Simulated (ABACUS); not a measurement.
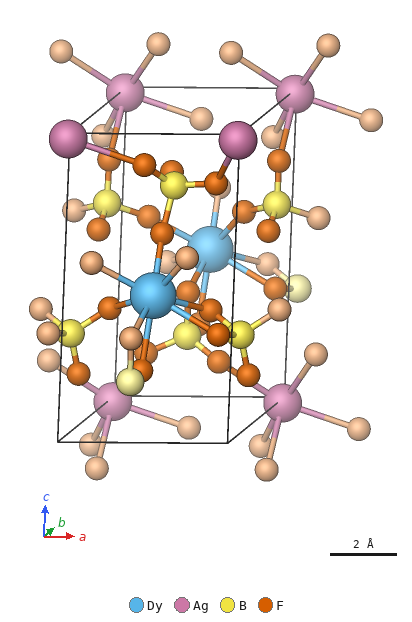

Fig. 1: The structure as given in the input (ball-and-stick view of the cell of the calculation, seen slightly off an axis; neighbours outside the cell are drawn fainter). An atom can appear more than once, as a periodic image.

**Run report: DyAgB₄F₁₆, band-structure run (part 1 of 3)**

- system: DyAgB₄F₁₆ (22 atoms in the cell)
- method: Kohn-Sham DFT of a periodic cell, PBEsol, PseudoDojo NC SR 0.4.1 PBE standard, lanthanides 3+ (f in core), no spin polarisation (ABACUS 3.10.1)

The structure was built on a prototype by a generator; it need not be a known phase. It belongs to a series of runs on one base structure; here: bands on the converged density.

### Output
```
ABACUS v3.10.1

               Atomic-orbital Based Ab-initio Computation at UStc

 ------------------------------------------------------------------------------------

 READING GENERAL INFORMATION
                           global_out_dir = OUT.DyAgB4F16/
                           global_in_card = INPUT
                               pseudo_dir = ./
                              orbital_dir =
                                    DSIZE = 8
                                    GSIZE = 1

 READING UNITCELL INFORMATION
                                    ntype = 4
                  lattice constant (Bohr) = 1.88973
              lattice constant (Angstrom) = 1

 READING ATOM TYPE 1
                               atom label = Dy
                      L=0, number of zeta = 1
                      L=1, number of zeta = 1
                      L=2, number of zeta = 1
             number of atom for this type = 1

 READING ATOM TYPE 2
                               atom label = Ag
                      L=0, number of zeta = 1
                      L=1, number of zeta = 1
                      L=2, number of zeta = 1
             number of atom for this type = 1

 READING ATOM TYPE 3
                               atom label = B
                      L=0, number of zeta = 1
                      L=1, number of zeta = 1
                      L=2, number of zeta = 1
             number of atom for this type = 4

 READING ATOM TYPE 4
                               atom label = F
                      L=0, number of zeta = 1
                      L=1, number of zeta = 1
                      L=2, number of zeta = 1
             number of atom for this type = 16

                        TOTAL ATOM NUMBER = 22
DIRECT COORDINATES
    atom                   x                   y                   z     mag                  vx                  vy                  vz
taud_Dy1            0.5192600000        0.0275200000        0.4723800000  0.0000        0.0000000000        0.0000000000        0.0000000000
taud_Ag1            0.0030800000        0.9624700000        0.9868400000  0.0000        0.0000000000        0.0000000000        0.0000000000
taud_B1            0.9811900000        0.2151300000        0.3195900000  0.0000        0.0000000000        0.0000000000        0.0000000000
taud_B2            0.5517800000        0.2268800000        0.7993000000  0.0000        0.0000000000        0.0000000000        0.0000000000
taud_B3            0.4733700000        0.8134700000        0.2248100000  0.0000        0.0000000000        0.0000000000        0.0000000000
taud_B4            0.9948600000        0.7388200000        0.6627200000  0.0000        0.0000000000        0.0000000000        0.0000000000
taud_F1            0.1967400000        0.2406300000        0.3980900000  0.0000        0.0000000000        0.0000000000        0.0000000000
taud_F2            0.9178100000        0.0073000000        0.3501200000  0.0000        0.0000000000        0.0000000000        0.0000000000
taud_F3            0.0158600000        0.2805800000        0.1789600000  0.0000        0.0000000000        0.0000000000        0.0000000000
taud_F4            0.7716200000        0.3023900000        0.3844900000  0.0000        0.0000000000        0.0000000000        0.0000000000
taud_F5            0.4761400000        0.4101300000        0.8152200000  0.0000        0.0000000000        0.0000000000        0.0000000000
taud_F6            0.8073300000        0.1978500000        0.8115500000  0.0000        0.0000000000        0.0000000000        0.0000000000
taud_F7            0.4209300000        0.0742300000        0.8875400000  0.0000        0.0000000000        0.0000000000        0.0000000000
taud_F8            0.5016300000        0.1984200000        0.6473300000  0.0000        0.0000000000        0.0000000000        0.0000000000
taud_F9            0.2548100000        0.7542000000        0.1764500000  0.0000        0.0000000000        0.0000000000        0.0000000000
taud_F10           0.4671800000        0.0264000000        0.2292800000  0.0000        0.0000000000        0.0000000000        0.0000000000
taud_F11           0.4926700000        0.7381600000        0.3764800000  0.0000        0.0000000000        0.0000000000        0.0000000000
taud_F12           0.6804700000        0.7664400000        0.1483500000  0.0000        0.0000000000        0.0000000000        0.0000000000
taud_F13           0.0044300000        0.5747800000        0.6020000000  0.0000        0.0000000000        0.0000000000        0.0000000000
taud_F14           0.1981100000        0.8767200000        0.5992800000  0.0000        0.0000000000        0.0000000000        0.0000000000
taud_F15           0.0041900000        0.7167900000        0.8076400000  0.0000        0.0000000000        0.0000000000        0.0000000000
taud_F16           0.7665500000        0.8507100000        0.6215800000  0.0000        0.0000000000        0.0000000000        0.0000000000

                          Volume (Bohr^3) = 2355.99
                             Volume (A^3) = 349.122

 Lattice vectors: (Cartesian coordinate: in unit of a_0)
             +5.40539            -0.12478             -0.0296
             +0.15132            +6.87214            +0.16225
             +0.52959            +1.25889            +9.42097
 Reciprocal vectors: (Cartesian coordinate: in unit of 2 pi/a_0)
            +0.184858         -0.00383721         -0.00987884
          +0.00326042           +0.145908          -0.0196804
         +0.000524658         -0.00252491           +0.106454
 The esolver type has been set to : ksdft_pw

                PAO radial cut off (Bohr) = 10

 Read in pseudopotential file is Dy.upf
                     pseudopotential type = NC
          exchange-correlation functional = PBE
                 nonlocal core correction = 1
                        valence electrons = 11
                                     lmax = 3
                           number of zeta = 4
                     number of projectors = 7
                           L of projector = 0
                           L of projector = 0
                           L of projector = 1
                           L of projector = 1
                           L of projector = 2
                           L of projector = 2
                           L of projector = 3
 XC functional updated to : pbesol
          exchange-correlation functional = PBESOL
                PAO radial cut off (Bohr) = 10

 Read in pseudopotential file is Ag.upf
                     pseudopotential type = NC
          exchange-correlation functional = PBE
                 nonlocal core correction = 1
                        valence electrons = 19
                                     lmax = 2
                           number of zeta = 4
                     number of projectors = 6
                           L of projector = 0
                           L of projector = 0
                           L of projector = 1
                           L of projector = 1
                           L of projector = 2
                           L of projector = 2
 XC functional updated to : pbesol
          exchange-correlation functional = PBESOL
                PAO radial cut off (Bohr) = 10

 Read in pseudopotential file is B.upf
                     pseudopotential type = NC
          exchange-correlation functional = PBE
                 nonlocal core correction = 1
                        valence electrons = 3
                                     lmax = 1
                           number of zeta = 2
                     number of projectors = 4
                           L of projector = 0
                           L of projector = 0
                           L of projector = 1
                           L of projector = 1
 XC functional updated to : pbesol
          exchange-correlation functional = PBESOL
                PAO radial cut off (Bohr) = 10

 Read in pseudopotential file is F.upf
                     pseudopotential type = NC
          exchange-correlation functional = PBE
                 nonlocal core correction = 1
                        valence electrons = 7
                                     lmax = 2
                           number of zeta = 2
                     number of projectors = 5
                           L of projector = 0
                           L of projector = 0
                           L of projector = 1
                           L of projector = 1
                           L of projector = 2
 XC functional updated to : pbesol
          exchange-correlation functional = PBESOL
     initial pseudo atomic orbital number = 100

 SETUP THE ELECTRONS NUMBER
            electron number of element Dy = 11
      total electron number of element Dy = 11
            electron number of element Ag = 19
      total electron number of element Ag = 19
             electron number of element B = 3
       total electron number of element B = 12
             electron number of element F = 7
       total electron number of element F = 112
            AUTOSET number of electrons:  = 154
                           occupied bands = 77
                                   NBANDS = 99
                                   NLOCAL = 198

%%%%%%%%%%%%%%%%%%%%%%%%%%%%%%%%%%%%%%%%%%%%%%%%%%%%%%%%%%%%%%%%%%%%%%%%%%%%%%%%%%%%%%%%%%%%%%%%%%%%%%%%%%
 Warning: the number of valence electrons in pseudopotential > 11 for Ag: [Kr] 4d10 5s1
 Pseudopotentials with additional electrons can yield (more) accurate outcomes, but may be less efficient.
 If you're confident that your chosen pseudopotential is appropriate, you can safely ignore this warning.
%%%%%%%%%%%%%%%%%%%%%%%%%%%%%%%%%%%%%%%%%%%%%%%%%%%%%%%%%%%%%%%%%%%%%%%%%%%%%%%%%%%%%%%%%%%%%%%%%%%%%%%%%%

 SETUP THE PLANE WAVE BASIS
 energy cutoff for charge/potential (unit:Ry) = 336
            fft grid for charge/potential = [ 60, 75, 108 ]
                        fft grid division = [ 1, 1, 1 ]
        big fft grid for charge/potential = [ 60, 75, 108 ]
                                     nbxx = 486000
                                     nrxx = 486000

 SETUP PLANE WAVES FOR CHARGE/POTENTIAL
                    number of plane waves = 245067
                         number of sticks = 3549

 PARALLEL PW FOR CHARGE/POTENTIAL
     PROC   COLUMNS(POT)             PW
        1           3549         245067
 --------------- sum -------------------
        1           3549         245067
                            number of |g| = 122532
                                  max |g| = 30.3931
                                  min |g| = 0

----------- Double Check Mixing Parameters Begin ------------
mixing_type: broyden
mixing_beta: 0.7
mixing_gg0: 1
mixing_gg0_min: 0.1
mixing_ndim: 8
----------- Double Check Mixing Parameters End ------------

 SETUP K-POINTS
                                    nspin = 1
                                   nkstot = 46
K-POINTS DIRECT COORDINATES
 KPOINTS    DIRECT_X    DIRECT_Y    DIRECT_Z  WEIGHT
       1 -0.50000000  0.00000000  0.00000000  1.0000
       2 -0.41666667  0.00000000  0.00000000  1.0000
       3 -0.33333333  0.00000000  0.00000000  1.0000
       4 -0.25000000  0.00000000  0.00000000  1.0000
       5 -0.16666667  0.00000000  0.00000000  1.0000
       6 -0.08333333  0.00000000  0.00000000  1.0000
       7  0.00000000  0.00000000  0.00000000  1.0000
       8  0.00000000  0.08333333  0.00000000  1.0000
       9  0.00000000  0.16666667  0.00000000  1.0000
      10  0.00000000  0.25000000  0.00000000  1.0000
      11  0.00000000  0.33333333  0.00000000  1.0000
      12  0.00000000  0.41666667  0.00000000  1.0000
      13  0.00000000  0.50000000  0.00000000  1.0000
      14 -0.50000000  0.50000000  0.00000000  1.0000
      15 -0.41666667  0.41666667  0.00000000  1.0000
      16 -0.33333333  0.33333333  0.00000000  1.0000
      17 -0.25000000  0.25000000  0.00000000  1.0000
      18 -0.16666667  0.16666667  0.00000000  1.0000
      19 -0.08333333  0.08333333  0.00000000  1.0000
      20  0.00000000  0.00000000  0.00000000  1.0000
      21  0.00000000 -0.08333333 -0.08333333  1.0000
      22  0.00000000 -0.16666667 -0.16666667  1.0000
      23  0.00000000 -0.25000000 -0.25000000  1.0000
      24  0.00000000 -0.33333333 -0.33333333  1.0000
      25  0.00000000 -0.41666667 -0.41666667  1.0000
      26  0.00000000 -0.50000000 -0.50000000  1.0000
      27 -0.50000000 -0.50000000 -0.50000000  1.0000
      28 -0.41666667 -0.41666667 -0.41666667  1.0000
      29 -0.33333333 -0.33333333 -0.33333333  1.0000
      30 -0.25000000 -0.25000000 -0.25000000  1.0000
[... 16 further k points ...]

           k-point number in this process = 6
       minimum distributed K point number = 5

[... K-POINTS CARTESIAN COORDINATES: 6 rows ...]

[... K-POINTS DIRECT COORDINATES: 6 rows ...]

 SETUP PLANE WAVES FOR WAVE FUNCTIONS
     energy cutoff for wavefunc (unit:Ry) = 84
              fft grid for wave functions = [ 60, 75, 108 ]
                    number of plane waves = 33827
                         number of sticks = 949

 PARALLEL PW FOR WAVE FUNCTIONS
     PROC   COLUMNS(POT)             PW
        1            949          33827
 --------------- sum -------------------
        1            949          33827

 SETUP NONLOCAL PSEUDOPOTENTIALS IN PLANE WAVE BASIS
 Dy non-local projectors:
 projector 1 L=0
 projector 2 L=0
 projector 3 L=1
 projector 4 L=1
 projector 5 L=2
 projector 6 L=2
 projector 7 L=3
 Ag non-local projectors:
 projector 1 L=0
 projector 2 L=0
 projector 3 L=1
 projector 4 L=1
 projector 5 L=2
 projector 6 L=2
 B non-local projectors:
 projector 1 L=0
 projector 2 L=0
 projector 3 L=1
 projector 4 L=1
 F non-local projectors:
 projector 1 L=0
 projector 2 L=0
 projector 3 L=1
 projector 4 L=1
 projector 5 L=2
      TOTAL NUMBER OF NONLOCAL PROJECTORS = 283

 Init Non-Local PseudoPotential table :
 Init Non-Local-Pseudopotential done.

                                     npwx = 30664

 Make real space PAO into reciprocal space.
       max mesh points in Pseudopotential = 1001
     dq(describe PAO in reciprocal space) = 0.01
                                    max q = 1104

 number of pseudo atomic orbitals for Dy is 4
WARNING: norm of atomic wavefunction # 3 of atomic type Dy is 0.999373, renormalized
WARNING: norm of atomic wavefunction # 4 of atomic type Dy is 0.999281, renormalized

 number of pseudo atomic orbitals for Ag is 4
WARNING: norm of atomic wavefunction # 4 of atomic type Ag is 0.999773, renormalized

 number of pseudo atomic orbitals for B is 2
WARNING: norm of atomic wavefunction # 2 of atomic type B is 0.999877, renormalized

 number of pseudo atomic orbitals for F is 2

 -------------------------------------------
 NONSELF-CONSISTENT
 -------------------------------------------

                                 init_chg = file
 try to read charge from file
 Read in the charge density: OUT.DyAgB4F16//DyAgB4F16-CHARGE-DENSITY.restart

 PW ALGORITHM --------------- ION=   1  ELEC=   1--------------------------------
```

Run time: the ABACUS run behind this (22 atoms in its input, one SCF iteration) needed 1.9 min on 8 MPI ranks of AMD EPYC 9R45 (Zen 5). Launch command: `OMP_NUM_THREADS=1 mpirun -np 8 abacus > log`. The host was shared, so the time is rough.
